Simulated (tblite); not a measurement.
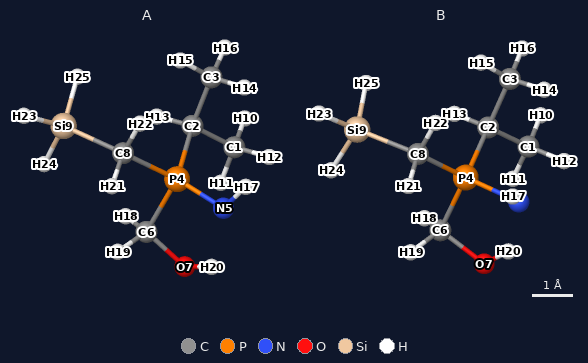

Two geometries of C5H16NOPSi, drawn at one scale. One is the start of a relaxation, the other its converged end. A ball-and-stick model, seen at a tilt.

All numbers below come from GFN2-xTB geometry optimisation, gas phase (tblite). 

Which one is relaxed?

Structure A is the relaxed one. The largest move after the best rigid fit is that of H17, 0.85 Å. Largest moves by element: H 0.85 Å, O 0.23 Å, P 0.19 Å, N 0.17 Å, Si 0.16 Å, C 0.13 Å. Among the contacts that change: P4–N5 1.727 → 1.561 Å, P4–C6 1.772 → 1.844 Å, C2–P4 1.800 → 1.871 Å, P4–C8 1.783 → 1.843 Å. Among the angles between lasting bonds that change: C2–P4–N5 109.0° → 118.7°, C2–P4–C8 112.6° → 105.0°, P4–N5–H17 109.6° → 116.7°. Groups turn about P4–N5 by about 60°. After 103 geometry steps the energy has fallen by 23.3 kcal/mol. The run took 0.9 s on 1 thread of Arm Neoverse V2, with other jobs on the host.
